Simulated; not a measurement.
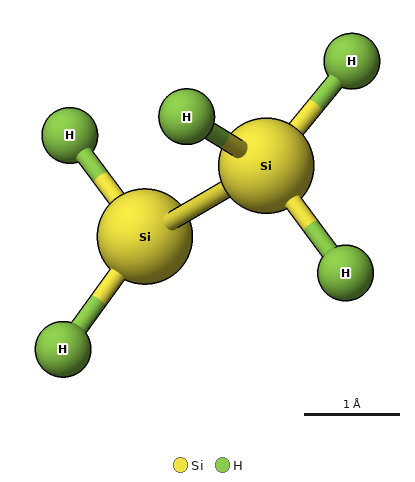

**Figure 1.** The structure (ball-and-stick view, seen at a tilt).

# Run report: Si2H5, single-point calculation

System: Si2H5, multiplicity 2.
Method: HF/def2-SVP, UHF.

The geometry was optimised with r2SCAN/def2-SVP.

### The input
```yaml
basis:
  gaussian: {orbitals: def2-SVP}
crystal:
  periodic: [false, false, false]
  atoms:
    - {symbol: Si, position_ang: [-0.427407, -0.889351, -0.285577]}
    - {symbol: Si, position_ang: [1.656473, -0.790610, 0.753550]}
    - {symbol: H, position_ang: [-0.404874, -1.396580, -1.691592]}
    - {symbol: H, position_ang: [-1.490943, -1.582027, 0.504207]}
    - {symbol: H, position_ang: [1.506611, -0.150560, 2.095346]}
    - {symbol: H, position_ang: [2.581797, 0.036612, -0.078334]}
    - {symbol: H, position_ang: [2.273302, -2.142464, 0.942211]}
magnetization: {spin_polarized: true, initial_magnetization: 1}
hamiltonian: {xc: hf}
```

Machine: 1 thread of Intel Xeon (Granite Rapids), 32 GiB of memory available, shared host.

Run as:
```bash
dft run job.yaml --threads 1 --pin off --max-ram 3480MiB --events-out events.jsonl --progress --plain --runs-dir runs
```

### Log
```
Functional definition: HF
  name "HF"
  exchange = exact_x
  correlation = 0
595 factors; integrals over basis functions are off by at most 1.1e-3 eV
mean field evaluation 1: about -15796.2768 eV, gradient 9.0e0 eV
mean field evaluation 2: about -15796.2772 eV, gradient 9.0e0 eV
mean field evaluation 4: about -15797.3623 eV, gradient 6.6e-1 eV
mean field evaluation 8: about -15797.3725 eV, gradient 1.1e-3 eV
mean field -15797.37249041 eV, -580.5427311790 hartree, gradient 1.8e-5 eV, S^2 0.757951; 0 other end points of the search recorded, 0 dependent functions left out
reference -15797.37249041 eV, -580.5427311790 hartree; 17, 16 occupied and 44, 45 virtual orbitals, 595 factors
Total energy: -15797.37249041 eV, -580.5427311790 hartree
```

### Results in brief

- outcome: converged
- total energy: −580.542731 hartree
- basis functions: 61
- ⟨S²⟩: 0.758
- SCF solution under orbital rotations: stable
- peak memory: 0.11 GiB

Time and hardware: the run behind this (7 atoms in its input) needed 0.42 s of wall time on one thread of Intel Xeon 6975P-C (Granite Rapids). The machine was shared, so the time is rough. The program was a development build.
